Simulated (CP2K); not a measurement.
**PM6 run of CH3BFN (SMILES C#[N+][BH2-]F)**

What is the vertical singlet–triplet gap of CH3BFN at PM6? 

The calculation is run with CP2K 2026.2.

### Step 1. The molecule

CH3BFN: 7 atoms, total charge 0, spin state singlet. As SMILES, `C#[N+][BH2-]F`. The coordinates come from a GFN2-xTB relaxation.

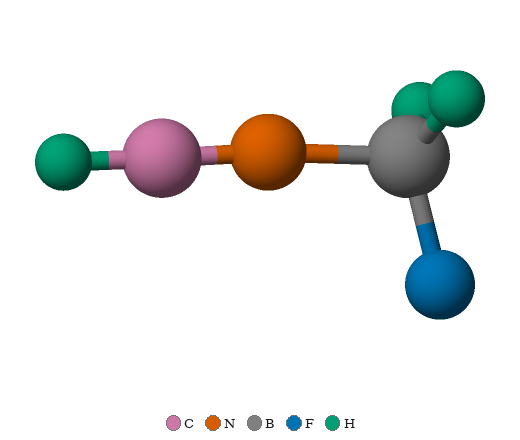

The structure, seen from a chosen angle (carbon pink, nitrogen orange, boron grey, fluorine blue, hydrogen teal).

### Step 2. A single-point energy at PM6

The input, molecule.xyz:

```xyz
7

C     -1.291940     0.797020    -0.678990
N     -0.366240     0.318890    -0.207260
B      0.788360    -0.421380     0.404480
F      0.392070    -1.753630     0.438170
H     -2.138490     1.251870    -1.114600
H      0.912580     0.044360     1.495550
H      1.703670    -0.237130    -0.337340
```

The input, run.inp:

```
&GLOBAL
   PROJECT_NAME run
   RUN_TYPE ENERGY
   PRINT_LEVEL MEDIUM
&END
&FORCE_EVAL
   METHOD QS
   &DFT
      &QS
         METHOD PM6
         EPS_DEFAULT 1.0E-10
         &SE
            &COULOMB
               CUTOFF [angstrom] 50
               RC_RANGE [angstrom] 0
            &END
            &EXCHANGE
               CUTOFF [angstrom] 50
               RC_RANGE [angstrom] 0
            &END
         &END
      &END
      ! cluster boundary conditions
      &POISSON
         PERIODIC NONE
         POISSON_SOLVER ANALYTIC
      &END
      ! SCF settings
      &SCF
         SCF_GUESS ATOMIC
         EPS_SCF 1.0E-07
         MAX_SCF 80
         ADDED_MOS 2
         &DIAGONALIZATION
            ALGORITHM STANDARD
         &END
         &MIXING
            METHOD DIRECT_P_MIXING
            ALPHA 0.4
         &END
      &END
      &PRINT
         &MOMENTS
            PERIODIC F
            REFERENCE COM
            MAX_MOMENT 1
         &END
         &MO ON
            ENERGIES T
            OCCUPATION_NUMBERS T
            NDIGITS 6
            &EACH
               QS_SCF 0
            &END
            ADD_LAST NUMERIC
         &END
         &HIRSHFELD OFF
         &END
      &END
   &END
   &SUBSYS
      &CELL
         ABC 15.8 15 14.6
         PERIODIC NONE
      &END
      &TOPOLOGY
         COORD_FILE_NAME molecule.xyz
         COORD_FILE_FORMAT XYZ
         &CENTER_COORDINATES
         &END
      &END
   &END
&END
```

On the command line:

```
$ OMP_NUM_THREADS=1 cp2k.psmp -i run.inp > run.out 2>&1
```

What it wrote:

```text
CP2K| version string:                                       CP2K version 2026.2
[...]
 GLOBAL| Method name                                                        CP2K
[...]
 GLOBAL| Run type                                                         ENERGY
[...]
                             - Atoms:                                          7
[...]
                             - Spherical basis functions:                     19
[...]
 Number of electrons:                                                         22
[...]
     1 P_Mix/Diag. 0.40E+00    0.0     0.68923079       -26.9729585874 -2.70E+01
[...]
    22 DIIS/Diag.  0.39E-07    0.0     0.00000004       -31.9695507670 -3.55E-14
  *** SCF run converged in    22 steps ***
  Core-core repulsion energy [eV]:                           1181.05198401204393
  Core Hamiltonian energy [eV]:                             -1412.26575104808444
  Two-electron integral energy [eV]:                        -1277.44390121033734
  Electronic energy [eV]:                                   -2050.98770165325323
  Total energy [eV]:                                         -869.93571764120907
  Atomic reference energy [eV]:                               867.38052656060813
  Heat of formation [kcal/mol]:                               -58.92411080238368
[...]
 SE_DIPOLE| Moment [Debye]          3.60565340      -4.23634115       2.20612300
 SE_DIPOLE| Derivative [a.u.]       0.00000000       0.00000000       0.00000000
 ENERGY| Total FORCE_EVAL ( QS ) energy [hartree]            -31.969550766952530
[...]
```

It took 0.42 s on 1 thread of Arm Neoverse N1, shared host; peak memory 0.14 GiB.

### Step 3. The triplet at the same level

molecule.xyz is that of step 2.

The input, mol.inp:

```
&FORCE_EVAL
 METHOD QS
 &DFT
  CHARGE 0
  MULTIPLICITY 3
  UKS T
  &QS
   METHOD PM6
   EPS_DEFAULT 1.0E-10
   &SE
    &COULOMB
     CUTOFF [angstrom] 50
     RC_RANGE [angstrom] 0
    &END COULOMB
    &EXCHANGE
     CUTOFF [angstrom] 50
     RC_RANGE [angstrom] 0
    &END EXCHANGE
   &END SE
  &END QS
  &POISSON
   PERIODIC NONE
   POISSON_SOLVER ANALYTIC
  &END POISSON
  &SCF
   SCF_GUESS ATOMIC
   EPS_SCF 1.0E-07
   MAX_SCF 40
   &OT ON
    MINIMIZER DIIS
    PRECONDITIONER FULL_ALL
   &END OT
   &OUTER_SCF
    EPS_SCF 1.0E-07
    MAX_SCF 8
   &END OUTER_SCF
  &END SCF
  &PRINT
   &MOMENTS
    PERIODIC F
    REFERENCE COM
    MAX_MOMENT 1
   &END MOMENTS
   &MO_CUBES
    NLUMO 3
    NHOMO -1
    WRITE_CUBE F
   &END MO_CUBES
   &HIRSHFELD OFF
   &END HIRSHFELD
  &END PRINT
 &END DFT
 &SUBSYS
  &CELL
   ABC [angstrom] 15.8 15 14.6
   PERIODIC NONE
  &END CELL
  &TOPOLOGY
   COORD_FILE_NAME molecule.xyz
   COORD_FILE_FORMAT XYZ
   &CENTER_COORDINATES
   &END CENTER_COORDINATES
  &END TOPOLOGY
 &END SUBSYS
&END FORCE_EVAL
&GLOBAL
 PROJECT mol
 RUN_TYPE ENERGY
 PRINT_LEVEL MEDIUM
&END GLOBAL
```

On the command line:

```
$ OMP_NUM_THREADS=1 cp2k.psmp mol.inp > mol.out
```

What it wrote:

```text
CP2K| version string:                                       CP2K version 2026.2
[...]
 GLOBAL| Method name                                                        CP2K
[...]
 GLOBAL| Run type                                                         ENERGY
[...]
                             - Atoms:                                          7
[...]
                             - Spherical basis functions:                     19
[...]
 Number of electrons:                                                         12
[...]
     1 OT DIIS     0.15E+00    0.0     0.19449405       -27.6287329407 -2.76E+01
[...]
    14 OT DIIS     0.15E+00    0.0     0.00000003       -31.8392504418 -1.87E-10
  *** SCF run converged in    14 steps ***
  Core-core repulsion energy [eV]:                           1181.05198401204393
  Core Hamiltonian energy [eV]:                             -1424.26790017683243
  Two-electron integral energy [eV]:                        -1246.34829862647871
  Electronic energy [eV]:                                   -2047.44204949007189
  Total energy [eV]:                                         -866.39006547802796
  Atomic reference energy [eV]:                               867.38052656060813
  Heat of formation [kcal/mol]:                                22.84057698013131
[...]
 SE_DIPOLE| Moment [Debye]         -0.98583293      -1.99319991      -0.12024782
 SE_DIPOLE| Derivative [a.u.]       0.00000000       0.00000000       0.00000000
 *** WARNING in qs_scf_post_se.F:140 :: Printing of MO cube files not ***
 *** implemented for Semi-Empirical method.                           ***
 ENERGY| Total FORCE_EVAL ( QS ) energy [hartree]            -31.839250441843308
[...]
```

Run time: 2.3 s. Hardware: 1 thread of Arm Neoverse N1, shared host; peak memory 0.14 GiB.

### Step 4. Summary of results

Level: PM6.

| quantity | value |
| --- | --- |
| singlet: total energy | -31.96955 Eh |
| singlet: dipole moment | 5.98 D |
| singlet: HOMO energy | -10.32 eV |
| singlet: LUMO energy | -0.51 eV |
| singlet: HOMO–LUMO gap | 9.81 eV |
| singlet: heat of formation | -58.9 kcal/mol |
| triplet: total energy | -31.83925 Eh |
| triplet: dipole moment | 2.23 D |
| triplet: heat of formation | 22.8 kcal/mol |
| vertical energy of the triplet above the singlet | 3.546 eV |

In words: At this shape the triplet lies 3.55 eV (82 kcal/mol) above the singlet.
